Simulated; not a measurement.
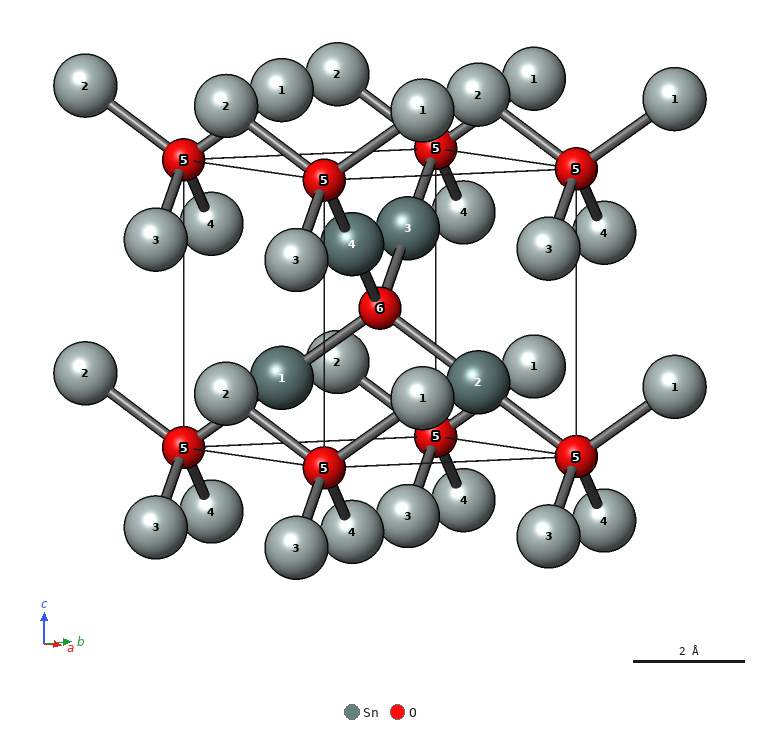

*The structure (ball-and-stick view of the cell of the calculation, seen at an oblique angle; neighbours outside the cell are drawn fainter; atoms are numbered from 1 in the order of the input). An atom can appear more than once, as a periodic image.*

Near neighbours in the periodic cell (some may lie outside the picture): Sn has 2 O at 2.26 Å; O has 4 Sn at 2.26 Å.

Single-point calculation of Sn₂O

Sn₂O (Pn-3m, 6 atoms in the cell), computed with DFT PBEsol, scalar-relativistic, plane waves, PAW, no spin polarisation.

Figures and captions count atoms from 1; the log counts them from 0 in places.

Input
```yaml
crystal:
  lattice:
    - [5.2116871508, 0.0, 0.0]
    - [0.0, 5.2116871508, 0.0]
    - [0.0, 0.0, 5.2116871508]
  atoms:
    - { symbol: Sn, position: [0.25, 0.25, 0.25] }
    - { symbol: Sn, position: [0.75, 0.75, 0.25] }
    - { symbol: Sn, position: [0.25, 0.75, 0.75] }
    - { symbol: Sn, position: [0.75, 0.25, 0.75] }
    - { symbol: O, position: [0.0, 0.0, 0.0] }
    - { symbol: O, position: [0.5, 0.5, 0.5] }
basis:
  ecutwfc: 420
kpoints:
  mp_grid: { grid: [4, 4, 4] }
hamiltonian:
  xc: pbesol
scf:
  occupations: { method: gaussian, width: 0.1 }
output:
  forces: true
  stress: true
  eigenvalues: true
```

Run on 4 threads of Intel Xeon @ 2.50GHz (Skylake/Cascade Lake), 192 GiB of memory available, shared host.

Launched with:
```bash
dft run input.yaml --threads 4 --pin off --max-ram 12288MiB --backend cpu --events-out ev --progress --plain --runs-dir out
```

The program's output
```
Engine: dft, x86_64-unknown-linux-gnu
Pseudopotentials: kind: paw
Pseudopotential: Sn, paw, valence charge 14, recommended cutoff 420 eV (normal), Sn.paw
Pseudopotential: O, paw, valence charge 6, recommended cutoff 420 eV (normal), O.paw
Functional definition: PBEsol
  exchange = pbesol_x
  correlation = pbesol_c
Crystal: 6 atoms, lattice volume = 141.558 Å³
Basis set: ecut = 420 eV, 2777 PW (Γ), exchange–correlation on 72×72×72 points (8 copies of the dense FFT grid, shifted against one another)
Bands: 41, of which v1, the nominal top of the filled ones, is band 34 counted from 1 (33 counted from 0)
Symmetry: 48 space group operations
Space group: Pn-3m (ITA 224), of the structure as read, at distance tolerance 5.2e-5 Å
k-points: 10 of 64
Non-local potential: Sn, projectors of the file, l = 0: 2, l = 1: 2, l = 2: 2, l = 3: 2
Non-local potential: O, projectors of the file, l = 0: 2, l = 1: 2, l = 2: 1
PAW form: soft (Blöchl's): semilocal exchange-correlation on the pseudo side does not see the compensation charge
PAW frozen core: Sn, regenerated for the run's functional, and the local potential with it (the file was generated under x = pbe(κ = 0.804, μ = 0.2195149727645171), c = pbe(β = 0.06672455060314922))
PAW frozen core: O, regenerated for the run's functional, and the local potential with it (the file was generated under x = pbe(κ = 0.804, μ = 0.2195149727645171), c = pbe(β = 0.06672455060314922))
PAW one-centre angular grid: Sn, 590 points (default); XC on 64 Gauss nodes
PAW one-centre angular grid: O, 110 points (default); XC on 64 Gauss nodes
Initial density: superposition of atomic densities (neutral atoms: chi_scale 0, normalization atom), corrected by the library's trained network
Initial wavefunctions: pseudopotential atomic-orbital guess
Functional: x = pbesol(κ = 0.804, μ = 0.12345679012345678), c = pbesol(β = 0.046)
SCF iter   1: F=—  HF=-24918.684569 eV  |F-HF|=—  |Δ(HF+E_count)|=         —  Δρ=1.86e-2  dr2=5.07e-1  ethr=1.77e-3  ⟨swp⟩=6.5  Hψ=1677  notcnv=0
preconditioner: auto → Kerker (q_TF=auto, 2.414 Å⁻¹)  [metal: Δε(μ)=0.113 eV  Ē_g=17.604 eV  σ=0.100 eV  W_gap=0.47  n_scr=32 (ndim 8)  ℏωp=25.7 eV  f_vac=0.003  D(μ)=0.87/eV (n_scr^D=0)]
SCF iter   2: F=—  HF=-24918.604275 eV  |F-HF|=—  |Δ(HF+E_count)|=   8.03e-2  Δρ=6.58e-3  dr2=7.92e-2  ethr=7.46e-4  ⟨swp⟩=1.8  Hψ=525  notcnv=0  defer=13
preconditioner: auto → Resta (q_TF=auto, 2.414 Å⁻¹)  ε∞=3.1  [insulator: Δε(μ)=0.211 eV  Ē_g=17.660 eV  σ=0.100 eV  W_gap=0.70  n_scr=32 (ndim 8)  ℏωp=25.7 eV  f_vac=0.002  D(μ)=0.73/eV (n_scr^D=0)  ε∞_Penn≈3.1]
SCF iter   3: F=—  HF=-24918.593204 eV  |F-HF|=—  |Δ(HF+E_count)|=   1.11e-2  Δρ=1.36e-3  dr2=1.41e-3  ethr=1.16e-4  ⟨swp⟩=2.0  Hψ=473  notcnv=0  defer=14
SCF iter   4: F=—  HF=-24918.593338 eV  |F-HF|=—  |Δ(HF+E_count)|=   1.35e-4  Δρ=4.21e-4  dr2=1.81e-4  ethr=2.08e-6  ⟨swp⟩=2.0  Hψ=529  notcnv=0  defer=6
automatic band count: iteration 4 solves 40 bands in place of 41: the levels show a gap, and the empty bands left out lie too high to hold charge; the band table lists the bands solved (type scf.n_extra_bands for more)
SCF iter   5: F=—  HF=-24918.593315 eV  |F-HF|=—  |Δ(HF+E_count)|=   2.31e-5  Δρ=9.46e-5  dr2=1.06e-5  ethr=2.66e-7  ⟨swp⟩=2.0  Hψ=527  notcnv=0  defer=6
SCF iter   6: F=—  HF=-24918.593196 eV  |F-HF|=—  |Δ(HF+E_count)|=   1.19e-4  Δρ=1.53e-5  dr2=3.43e-7  ethr=1.56e-8  ⟨swp⟩=2.0  Hψ=477  notcnv=0  defer=6
SCF iter   7: F=-24918.593196 eV  HF=-24918.593196 eV  |F-HF|=3.81e-9  |Δ(HF+E_count)|=   2.55e-9  Δρ=1.81e-6  dr2=3.72e-9  ethr=1.47e-10  ⟨swp⟩=10.2  Hψ=1800  notcnv=0
SCF 1 converged in 7 iterations: F = -24918.593196 eV  dr2 = 3.72e-9
  greatest PAW one-centre occupation: 0.994 electrons in one spin orbital (limit 2), on the Sn atom at site 3 (counted from 0), in its partial waves of l = 2
SCF converged after 7 iterations
Free energy (F): -24918.593196 eV
Harris-Foulkes:  -24918.593196 eV  (|F-HF|=3.81e-9)
Internal energy: -24918.588049 eV  (E = F + TS)
E sigma→0 (E₀):  -24918.590622 eV
Entropy (-TS):   -0.005147 eV (-0.858 meV/atom)
Fermi energy:    7.791411 eV
--- Per-component energies (eV) ---
  E_band       = -457.888504
  E_kinetic    = 1088.274455
  E_local      = -4656.092510  (includes V_loc(G=0)·N_el)
  E_nonlocal   = -26.340646
  E_hartree    = 2592.847325
  E_xc         = -1660.511800
  E_vxc        = -570.938853  (∫ρ·V_xc dr)
  E_paw        = -16557.998061  (= ΣΔE_a)
  E_vpaw       = -1478.494665  (= ΣTr[D̂ρ^β])
  E_aug_tail   = 0.004721  (compensation charges beyond the density's cutoff)
  E_ewald      = -5699.981468
  E_core_change = 1.209935  (= ΣΔE_core)
  E_smearing   = -0.005147  (= −TS)
  E_closure    = -0.000000  (closes the sum)
  Σ components = -24918.593196   (vs F -24918.593196, Δ=0.00e0)
--- Forces (eV/Å), atoms counted from 1 ---
  atom   1  Sn     0.00000000    -0.00000000     0.00000000
  atom   2  Sn     0.00000000    -0.00000000     0.00000000
  atom   3  Sn     0.00000000    -0.00000000     0.00000000
  atom   4  Sn     0.00000000    -0.00000000     0.00000000
  atom   5  O      0.00000000     0.00000000     0.00000000
  atom   6  O      0.00000000    -0.00000000     0.00000000
  max |Σ_I F_I| component: 2.31e-18 eV/Å
--- Stress (GPa, compression-positive) ---
       -3.079766      -0.000000       0.000000
        0.000000      -3.079766       0.000000
       -0.000000       0.000000      -3.079766
  P = ⅓ Tr σ = -3.0798 GPa (-30.798 kbar)
--- Band table (eV; the first three rows and the last of 10) ---
  k-point 0: bands = ["-13.4287", "-13.0001", "-13.0001", "-12.9732", "-12.9732", "-12.9732", "-12.9628", "-12.9628", "-12.9628", "-12.9139", "-12.9139", "-12.9039", "-12.9039", "-12.9039", "-12.8738", "-12.8738", "-12.8738", "-12.8677", "-12.8677", "-12.8677", "-10.0104", "-9.5490", "0.6727", "1.4653", "1.4653", "1.4653", "3.4582", "3.4582", "3.4582", "5.6532", "5.6532", "7.6972", "7.6972", "7.6972", "10.0609", "10.0609", "10.0609", "10.7633", "13.3583", "13.3583"]
  k-point 1: bands = ["-13.3640", "-13.0185", "-12.9923", "-12.9850", "-12.9638", "-12.9638", "-12.9638", "-12.9513", "-12.9513", "-12.9194", "-12.9190", "-12.9156", "-12.9103", "-12.9103", "-12.9086", "-12.8851", "-12.8851", "-12.8774", "-12.8709", "-12.8709", "-9.9181", "-9.5948", "0.5403", "1.0416", "1.5332", "1.5332", "3.4347", "3.4347", "4.0074", "6.0287", "6.2378", "7.3706", "7.4187", "7.4187", "8.7802", "9.9041", "9.9041", "11.3497", "11.8546", "12.8447"]
  k-point 2: bands = ["-13.1959", "-13.1959", "-12.9740", "-12.9740", "-12.9514", "-12.9514", "-12.9489", "-12.9489", "-12.9302", "-12.9302", "-12.9298", "-12.9298", "-12.9170", "-12.9170", "-12.9112", "-12.9112", "-12.8948", "-12.8948", "-12.8721", "-12.8721", "-9.7337", "-9.7337", "0.5641", "0.5641", "1.6075", "1.6075", "3.4016", "3.4016", "5.2111", "5.2111", "7.1211", "7.1211", "7.1898", "7.1898", "9.3064", "9.3064", "9.7206", "9.7206", "12.4210", "12.4210"]
  k-point 9: bands = ["-13.4117", "-12.9693", "-12.9693", "-12.9693", "-12.9651", "-12.9651", "-12.9651", "-12.9538", "-12.9538", "-12.9538", "-12.9356", "-12.9356", "-12.9066", "-12.9066", "-12.8820", "-12.8820", "-12.8820", "-12.8706", "-12.8706", "-12.8706", "-10.0300", "-9.4000", "0.7412", "0.7412", "0.7412", "2.6794", "2.6794", "2.6794", "4.4709", "6.8811", "6.8811", "6.8811", "6.8864", "6.8864", "6.8864", "9.3161", "12.5778", "12.5778", "12.7038", "12.7038"]
```

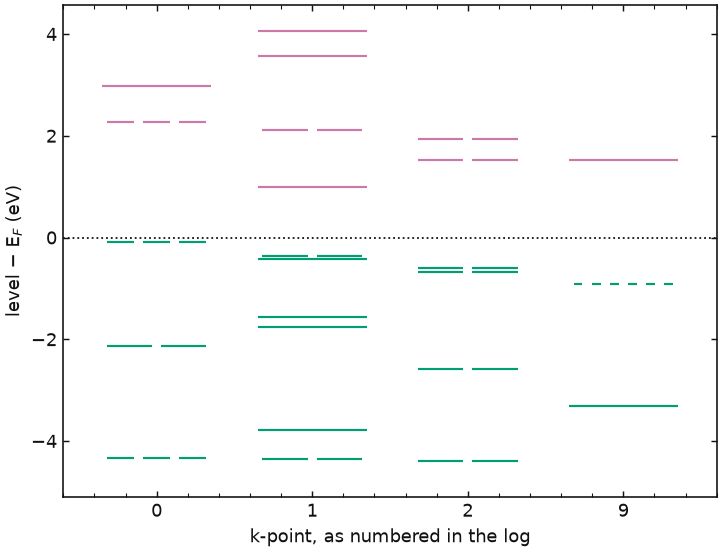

*Kohn–Sham levels near the Fermi level (dotted) at the few k-points that the log prints; levels within 0.02 eV of each other stand side by side.*

The system is metallic on the full mesh.

Results in brief

| quantity | value |
| --- | --- |
| outcome | converged |
| space group (tolerance 0.01 Å) | Pn-3m (224) |
| electrons treated | 68 |
| free energy | −24918.5932 eV |
| Fermi energy | 7.791 eV |
| gap on the k-point mesh | none (metallic) |
| pressure | −3.08 GPa |
| largest force (length of the vector) | under 0.001 eV/Å |
| wall time | 2.3 s (CPU time 7 s) |
| peak memory | 0.53 GiB |
